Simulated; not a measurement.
# Charge state 0 of Si_i (6-fold void) in SiC (F-43m), part 2 of 2

One charge state (0) of a self-interstitial in SiC (F-43m), run in a cell of 54 host atoms with 1 Si put in.

Plane-wave PAW DFT, r2SCAN; relaxation and single points of a defect supercell.

So far. Step 2 (Relaxing the atoms, r2SCAN): Among the atoms that came to bonding distance: Si1–Si55 2.37 Å (from 2.83); C2–Si55 1.92 Å (from 2.83); Si7–Si55 2.52 Å (from 2.83).

### 3. Single point on the relaxed structure

Level of this step: plane-wave PAW DFT, r2SCAN; single point of a neutral defect supercell on the structure relaxed with r2SCAN.

This run also reports how far each state near the gap is spread.

Contents of q0.point/input.yaml:

```yaml
crystal:
  checkpoint: "../q0.relax.run"
  host: checkpoint
basis:
  ecutwfc: 500
  xc_grid: 2
hamiltonian:
  xc: r2scan
kpoints:
  mp_grid: { grid: [2, 2, 2], shift: [0.5, 0.5, 0.5] }
scf:
  occupations: { method: fixed }
  max_iter: 80
output:
  forces: true
  eigenvalues: true
  charged_corrections:
    epsilon: 7.01
    static_epsilon: 10.34
    defect_position: [0.208333, 0.208333, 0.708333]
  eigenstates: { localisation: true }
  populations: true
  band_densities: [{ bands: [v1, v1] }, { bands: [c1, c1] }]
  write_density: true
  write_potential: true
  volumetric_format: npy
checkpoint:
  read: "../q0.relax.run"
  write: "../q0.point.run"
  compress: false
  write_wavefunctions: false
  write_every: 100000
```

On the command line:

```bash
$ dft run input.yaml --threads 4 --pin off --max-ram 7536MiB --backend cpu --events-out ev --progress --plain --runs-dir out
```

Numbers of over 12 decimals in the logs are rounded to 6 here.

Log:

```text
[...]
crystal.checkpoint: the structure is that of <dir>, a `relax` run, at its step 14: its result, under r2scan at a charge of 0 e; 55 atoms read, 0 with a starting moment; crystal.structure_sha256 for this input is
[...]
Crystal: 55 atoms, lattice volume = 558.130 Å³
Basis set: ecut = 500 eV, 14163 PW (Γ), exchange–correlation on 144×144×144 points (8 copies of the dense FFT grid, shifted against one another)
Bands: 165, of which v1, the nominal top of the filled ones, is band 110 counted from 1 (109 counted from 0)
Symmetry: 1 space group operations
[...]
k-points: 4 of 8 (time reversal used)
[...]
SCF iter   1: F=—  HF=-24694.520167 eV  |F-HF|=—  |Δ(HF+E_count)|=         —  Δρ=6.90e-7  dr2=2.71e-9  dr2_τ=1.59e-10  ethr=3.90e-12  ⟨swp⟩=3.0  Hψ=1532  notcnv=0
[...]
SCF iter   2: F=-24694.520167 eV  HF=-24694.520167 eV  |F-HF|=5.68e-10  |Δ(HF+E_count)|=  8.91e-10  Δρ=4.45e-7  dr2=1.11e-9  dr2_τ=1.43e-11  ethr=1.23e-12  ⟨swp⟩=6.2  Hψ=2769  notcnv=0
SCF 1 converged in 2 iterations: F = -24694.520167 eV  dr2 = 1.11e-9
[...]
SCF converged after 2 iterations
Free energy (F): -24694.520167 eV
[...]
Internal energy: -24694.520167 eV  (E = F + TS)
E sigma→0 (E₀):  -24694.520167 eV
Fermi energy:    12.218035 eV
[...]
--- Forces (eV/Å), atoms counted from 1 ---
  atom   1  Si    -0.00255421    -0.00030985    -0.00239091
  atom   2  C      0.01103602     0.00604092    -0.00168433
  [... 3 atoms left out ...]
  atom   6  C      0.00173939     0.00126091     0.00276768
  [... 3 atoms left out ...]
  atom  10  C     -0.00084928    -0.00196560    -0.00000862
  atom  11  Si     0.00088726    -0.00422045    -0.00144330
  atom  12  C      0.00066145     0.00105809     0.00450523
  [... 10 atoms left out ...]
  atom  23  Si     0.01136555     0.00077720    -0.00414128
  atom  24  C      0.00019141    -0.00636231     0.00108616
  [... 2 atoms left out ...]
  atom  27  Si     0.00280639    -0.00293135     0.00228161
  [... 1 atom left out ...]
  atom  29  Si    -0.00227958    -0.00161194    -0.00365369
  [... 25 atoms left out ...]
  atom  55  Si    -0.00641593     0.00237004     0.00011937
  max |Σ_I F_I| component: 2.99e-3 eV/Å
--- Band table (eV) ---
[...]
[... further k-points left out ...]
--- Löwdin populations: 55 sites ---
  site symbol       q [e]
     0     Si      2.8711
     1      C      5.0296
  [... 3 atoms left out ...]
     5      C      5.0197
  [... 3 atoms left out ...]
     9      C      5.0321
    10     Si      2.8702
    11      C      5.0208
  [... 10 atoms left out ...]
    22     Si      3.1687
    23      C      4.9979
  [... 2 atoms left out ...]
    26     Si      2.8818
  [... 1 atom left out ...]
    28     Si      2.8797
  [... 25 atoms left out ...]
    54     Si      2.8401
  spilling = 0.013093 (of n_electrons = 220.000000)
--- Band densities, each state counted as filled ---
  window                                       electrons  max residual (eV)  cut levels
  bands: [v1, v1]                               2.000000             3.4e-9           0
  bands: [c1, c1]                               2.000000             1.2e-5           0
```

Wall time 20 s (4 threads of Arm Neoverse V2, shared host); peak memory 2.4 GiB.

From eigenstates.tsv, first k-point; energies on the run's zero. The participation number counts the atoms that a state is spread over, of 55; bands count from 0.

```tsv
spin	band	energy (eV)	occupation	participation	largest share on	share
both	104	8.957	2.00	35.5	C38	0.06
both	105	9.092	2.00	26.8	C6	0.11
both	106	9.468	2.00	32.9	C42	0.06
both	107	9.550	2.00	26.6	C6	0.10
both	108	10.990	2.00	13.8	Si23	0.22
both	109	12.127	2.00	40.1	Si55	0.07
both	110	12.223	0.00	40.2	Si55	0.05
both	111	12.622	0.00	41.1	Si3	0.05
both	112	12.799	0.00	42.0	Si55	0.06
both	113	12.926	0.00	39.6	Si17	0.05
both	114	13.246	0.00	48.1	Si5	0.04
```

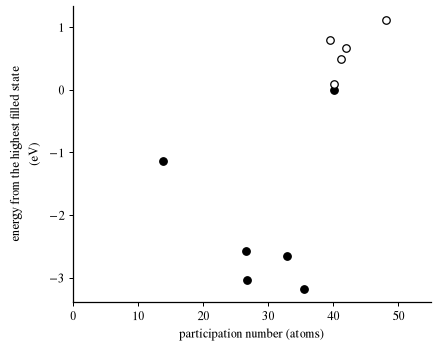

States next to the filling edge at the first k-point: energy against spread. Filled marks are occupied, open marks empty.

Under r2SCAN at the first k-point of a 2×2×2 shifted mesh, the highest filled state is spread over 40 of 55 atoms, and the lowest empty one, 0.10 eV above it, is spread over 40 of 55 atoms.

Löwdin populations of the atoms near the centre, and their excess over far atoms of the same element, which can also hold differences between inequivalent host sites (the log counts sites from 0):

```tsv
atom	distance from the centre (Å)	electrons	excess
Si55	0.82	2.840	-0.059
C12	1.71	5.021	-0.011
C24	1.84	4.998	-0.034
C6	1.87	5.020	-0.012
Si29	1.99	2.880	-0.019
Si11	2.01	2.870	-0.029
Si23	2.27	3.169	0.270
C2	2.72	5.030	-0.003
```

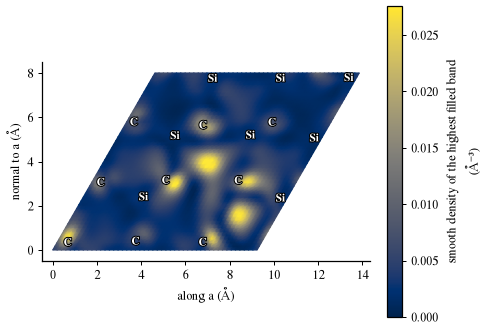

Smooth density of the highest filled band in the ab plane at fractional z = 0.708, through the centre, with atoms of Si and C within 0.45 Å of it.

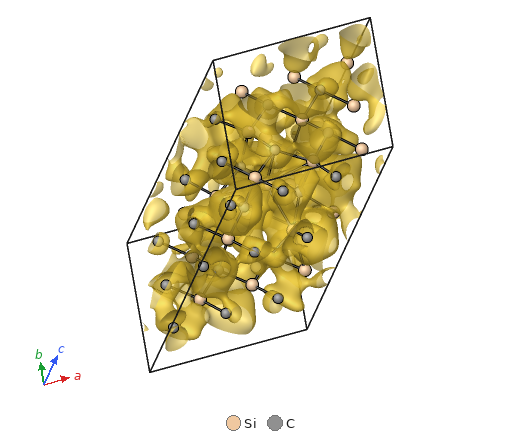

Surface of smooth density of the highest filled band = 0.0034 Å⁻³, which holds about 70 % of the integral of its size. Bonds to atoms that aren't drawn are left out.

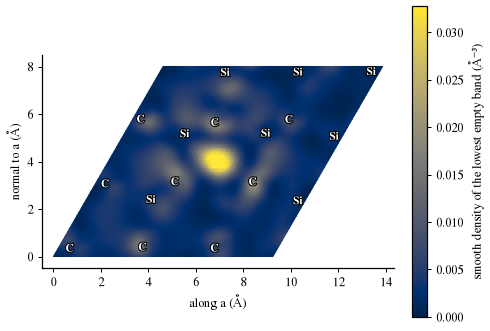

Smooth density of the lowest empty band in the ab plane at fractional z = 0.708, through the centre, with atoms of Si and C within 0.45 Å of it.

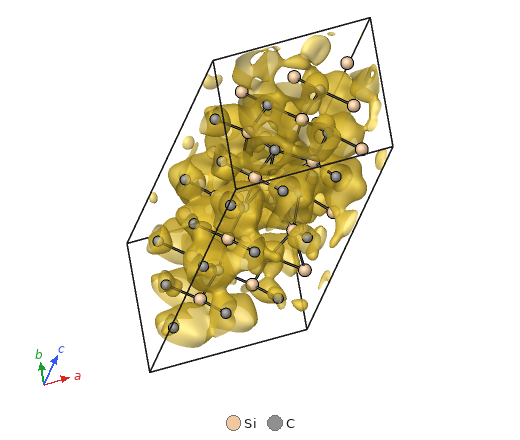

Surface of smooth density of the lowest empty band = 0.0035 Å⁻³, which holds about 70 % of the integral of its size. Bonds to atoms that aren't drawn are left out.

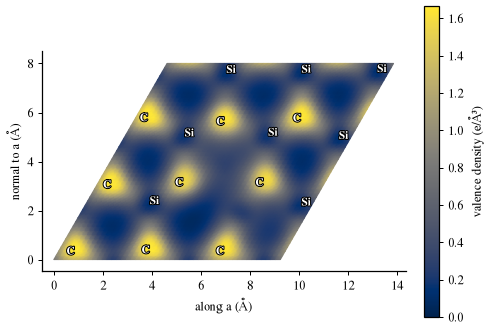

Valence density in the ab plane at fractional z = 0.708, through the centre, with atoms of Si and C within 0.45 Å of it. It is the smooth field of the valence electrons, not physical close to the nuclei.

### 4. Summary of results

| Quantity | Value |
| --- | --- |
| charge | 0 |
| total moment | none, the run has no spin polarisation |
| energy over the lowest state of this charge, uncorrected | 0.05 eV |
| energy gained in the first finished relaxation of this state as set up | 9.26 eV, from the start as set up |
| largest displacement from the places given at the start | 0.81 Å |
| neighbours of Si55 | C 1.78, C 1.82, C 1.92, C 1.92, Si 2.35, Si 2.37, Si 2.40, Si 2.41 Å |
| highest filled state at the first k-point | spread over 40 of 55 atoms |
| lowest empty state at the first k-point | 0.10 eV above it, spread over 40 of 55 atoms |

At charge 0 the cell relaxes by 9.26 eV from its start (a figure that depends in part on that start) in its first finished relaxation; after the last one (r2SCAN) atoms stand up to 0.81 Å from the places given at the start; at the first k-point the highest filled state is spread over 40 of 55 atoms and the lowest empty one lies 0.10 eV above it. Another run of this charge, with another spin or start, lies 0.05 eV lower under r2SCAN at a 2×2×2 shifted mesh, a margin that sampling or further relaxation can turn. The energy fell by 9.258 eV from the randomly displaced start; against the sites as typed, Si55 ends farthest off, by 0.81 Å, once the mean shift is taken out. Si55 ends 0.82 Å from where it was put, so the defect's name tells the start alone. What this leaves open: r2SCAN makes the gap too small and tends to spread out bound carriers.

[Logs are printed without paths, hosts, clocks, repeated set-up lines and the standing remarks that a program may print on its own settings, such as how far it seeks lower states.]

[Hosts, paths, dates, database ids (printed as entryN), source tags and the programs' standing remarks are cut or masked in the printed files.]

[A defect's name tells the site on which it was built; relaxed atoms can leave that site.]

[For some hosts the program warned that the k-mesh of the response run may be too coarse for force constants and the static dielectric constant; such warnings are not shown here.]
